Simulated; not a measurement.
## Run report: Ga4As4N, geometry relaxation (part 1 of 3)

Ga4As4N (slab, 9 atoms in the cell), computed with DFT PBE+D3(BJ), scalar-relativistic, plane waves, PAW, PAW set soft_1, spin-polarised.

The input holds or restrains some coordinates. Forces given for the steps count only the free coordinates. Figures and captions count atoms from 1; the log counts them from 0 in places.

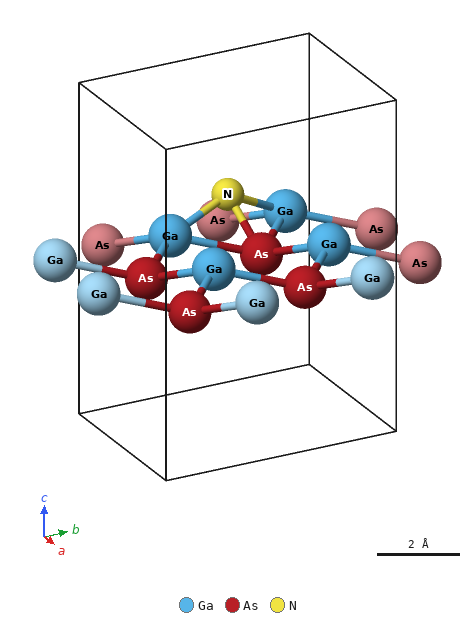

*The starting structure (ball-and-stick view of the cell of the calculation, with the vacuum cut short, seen slightly off an axis; neighbours outside the cell are drawn fainter). An atom can appear more than once, as a periodic image.*

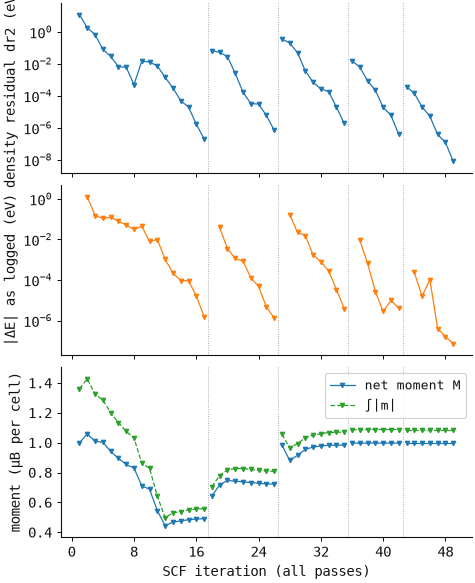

*Convergence of the self-consistent field: density residual dr2, size of the energy change and magnetic moment against the SCF iteration. The dotted lines part the SCF passes of the relaxation: geometry steps, rejected trials and re-solves on a re-selected basis.*

The 5 passes take 7 to 17 iterations each, 49 in all. The net moment starts and ends at 1.0 μB per cell, with excursions between 0.4 and 1.1 on the way.

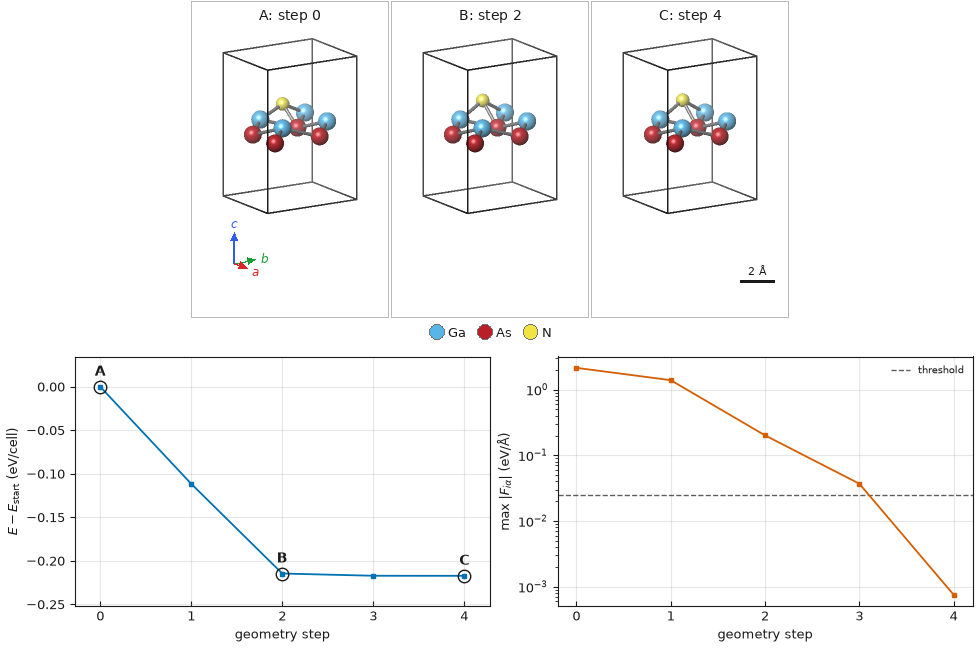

*Frames of the restrained relaxation (ball-and-stick view of the cell of the calculation, with the vacuum cut short, seen slightly off an axis) above the curves, on which the letters mark them (the first geometry is step 0 here and step 1 in the log).*

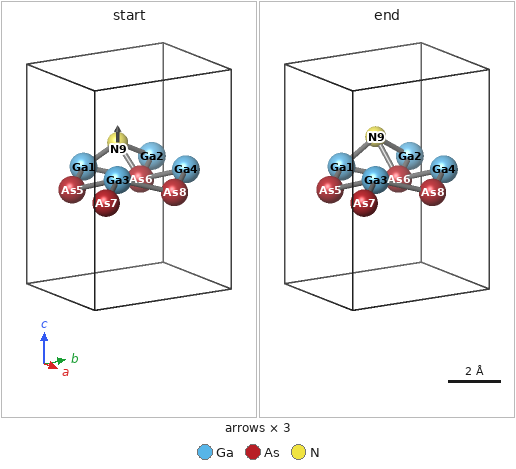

*Before (left) and after (right) the restrained relaxation, at one scale (ball-and-stick view of the cell of the calculation, with the vacuum cut short, seen slightly off an axis). The black arrows give the displacements, magnified 3 times.*

After 4 geometry steps the energy has fallen by 0.217 eV per cell of the calculation. The largest force component goes from 2.1 to 0.00076 eV/Å. N9 moves most: 0.23 Å. Ga and As stay in place. The cell doesn't change. Among the contacts that change: As6–N9 1.756 → 1.931 Å, Ga1–N9 2.140 → 2.227 Å. Among the angles that change: Ga1–N9–Ga2 140.2° → 129.2°, Ga1–N9–As6 75.2° → 70.0°, Ga4–As6–N9 117.2° → 112.8°. (Atoms are counted from 1 in the order of the input.)

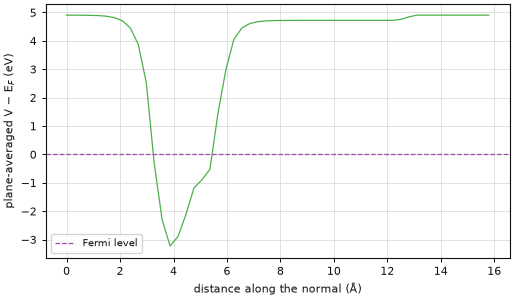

*Plane average of the electrostatic potential energy of an electron across the cell, from the Fermi level.*

The vacuum level lies 4.72 eV above the Fermi level on the upper side and 4.90 eV on the lower.

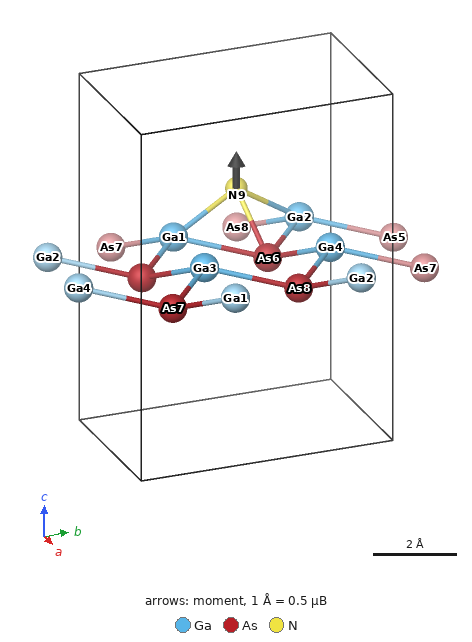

*Magnetic moments of the sites as black arrows (ball-and-stick view of the cell of the calculation, with the vacuum cut short, seen slightly off an axis; neighbours outside the cell are drawn fainter; atoms are numbered from 1 in the order of the input); small moments hardly show. The run is collinear, so the axis drawn is arbitrary.*

Site moments: N9 (0.46 μB). They are counted near the atoms and needn't add up to the moment of the cell.

These pictures come from the run below.

**Input file**
```yaml
crystal:
  lattice:
    - [8.0483015689, 0.0, 0.0]
    - [-4.0241507844, 6.9700336159, 0.0]
    - [0.0, 0.0, 16.0876032101]
  atoms:
    - { symbol: Ga, position: [0.1666666667, 0.3333333333, 0.2851638712] }
    - { symbol: Ga, position: [0.1666666667, 0.8333333333, 0.2851638712] }
    - { symbol: Ga, position: [0.6666666667, 0.3333333333, 0.2851638712] }
    - { symbol: Ga, position: [0.6666666667, 0.8333333333, 0.2851638712] }
    - { symbol: As, position: [0.3333333333, 0.1666666667, 0.2486386535] }
    - { symbol: As, position: [0.3333333333, 0.6666666667, 0.2486386535] }
    - { symbol: As, position: [0.8333333333, 0.1666666667, 0.2486386535] }
    - { symbol: As, position: [0.8333333333, 0.6666666667, 0.2486386535] }
    - { symbol: "N", position: [0.1666666667, 0.5833333333, 0.3304969466], spin: 3.0 }
basis:
  ecutwfc: 420
kpoints:
  mp_grid: { grid: [6, 6, 1] }
hamiltonian:
  xc: pbe
  pseudopotentials: { kind: paw, paw: { folder: soft_1 } }
  dispersion: d3bj
scf:
  occupations: { method: gaussian, width: 0.05 }
output:
  forces: true
  eigenvalues: true
  populations: true
magnetization:
  spin_polarized: true
relax:
  adjacent_minimum: "off"
  f_tol: 0.025
  max_steps: 16
  constraints: [{ sites: [0, 1, 2, 3, 4, 5, 6, 7] }, { sites: [8], fix: xy }]
efield:
  axis: 3
  dipole_correction: true
  ramp_width: 0.04
```

Command:
```bash
dft run input.yaml --threads 2 --pin off --max-ram 6144MiB --backend cpu --events-out ev --progress --plain --runs-dir out
```

**The program's output**
```
Engine: dft, aarch64-unknown-linux-gnu
Pseudopotentials: kind: paw
Pseudopotential: Ga, paw, valence charge 13, recommended cutoff 420 eV (normal), [file]
Pseudopotential: As, paw, valence charge 15, recommended cutoff 420 eV (normal), [file]
Pseudopotential: N, paw, valence charge 5, recommended cutoff 420 eV (normal), [file]
Functional definition: PBE
  parameter kappa = 0.804
  parameter beta = 0.06672455060314922
  exchange = pbe_x(kappa = kappa, mu = beta*pi^2/3)
  correlation = pbe_c(beta = beta)
Crystal: 9 atoms, lattice volume = 902.465 Å³
Basis set: ecut = 420 eV, 17639 PW (Γ), exchange–correlation on 108×108×216 points (8 copies of the dense FFT grid, shifted against one another)
Bands: 72, of which v1, the nominal top of the filled ones, is band 59 counted from 1 (58 counted from 0)
Symmetry: 2 space group operations
k-points: 13 of 36 (time reversal used)
Non-local potential: Ga, projectors of the file, l = 0: 2, l = 1: 2, l = 2: 3, l = 3: 1
Non-local potential: As, projectors of the file, l = 0: 2, l = 1: 2, l = 2: 3, l = 3: 1
Non-local potential: N, projectors of the file, l = 0: 2, l = 1: 2, l = 2: 1
PAW form: soft (Blöchl's): semilocal exchange-correlation on the pseudo side does not see the compensation charge
PAW one-centre angular grid: Ga, 590 points (default); XC on 64 Gauss nodes
PAW one-centre angular grid: As, 590 points (default); XC on 64 Gauss nodes
PAW one-centre angular grid: N, 110 points (default); XC on 64 Gauss nodes
Initial density: superposition of atomic densities (neutral atoms: chi_scale 0, normalization atom)
Starting moments: Σ|m| = 3 μB on 1 of 9 sites
Initial wavefunctions: pseudopotential atomic-orbital guess
Functional: x = pbe(κ = 0.804, μ = 0.2195149727645171), c = pbe(β = 0.06672455060314922)
```

Cost: a run of the PBE+D3(BJ) relaxation behind this (9 atoms in its input) took 15 min of wall time on 2 threads of Arm Neoverse N1, with a peak memory of 1.9 GiB. The host was shared, so the time is rough. The program was a development build.
